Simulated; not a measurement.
```xyz
14
charge 0, multiplicity 1
C    -0.9069    1.0899   -1.1899
Ge   -0.3803    0.0119    0.3555
C     1.2559    0.7369    1.1461
C    -0.0887   -1.8427   -0.1950
H    -1.8224    0.7008   -1.6386
H    -1.0819    2.1263   -0.8966
H    -0.1199    1.0748   -1.9466
H    -1.5123    0.0537    1.4100
H     2.0682    0.7181    0.4167
H     1.5594    0.1486    2.0137
H     1.1057    1.7691    1.4667
H    -0.9964   -2.2638   -0.6304
H     0.7066   -1.8945   -0.9413
H     0.2003   -2.4583    0.6584
```

Describe the molecule in this file.

Formula C3H10Ge. As SMILES it reads `[CH3][GeH]([CH3])[CH3]`. The point group is C3v. Coordination: 3 C tetrahedral; 1 Ge tetrahedral.

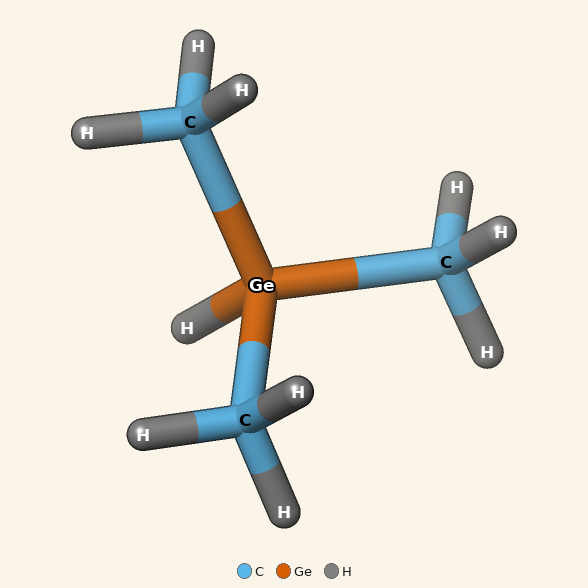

Figure made from data computed with an electronic-structure code.

Cost: a run of the r2SCAN-D4/def2-TZVPP single point behind this (14 atoms in its input) needed 3.7 s of wall time on 4 threads of Intel Xeon Platinum 8488C. The host was shared, so the time is rough. The program was a development build.
